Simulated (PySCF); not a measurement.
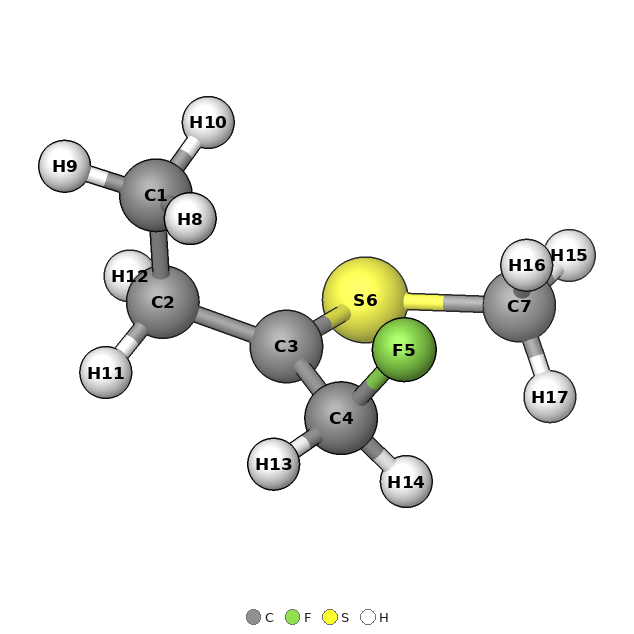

State: neutral, doublet. The geometry was computed by an optimisation with GFN2-xTB. No frequency run is at hand to confirm it as a minimum. Method: UKS B3LYP, pcH-1 on C F H S, non-relativistic (PySCF 2.14.0). Fermi-contact and spin-dipolar terms alone, no spin-orbit part.

**Which nucleus has the largest dipolar (anisotropic) hyperfine coupling?**

19F at F5: principal values −92.8, −88.6, 181.4 MHz.

List the isotropic and dipolar parts for the nuclei with the largest dipolar parts, one of each equivalent set.

```tsv
atom	isotope	a_iso (MHz)	dipolar part (MHz)
F5	19F	344.1	−92.8, −88.6, 181.4
C3	13C	81.1	−67.8, −66.9, 134.6
S6	33S	10.7	−23.2, −19.0, 42.2
C1	13C	59.7	−4.7, −4.6, 9.3
H13	1H	7.9	−5.6, −3.4, 8.9
H11	1H	32.0	−4.3, −4.0, 8.3
H14	1H	21.8	−5.3, −2.9, 8.2
H12	1H	15.1	−4.1, −3.7, 7.8
```

Time and hardware: the PySCF run behind this (17 atoms in its input) needed 2.3 min on one thread of Arm Neoverse N1, with a peak memory of 1 GiB. The host was shared, so the time is rough.
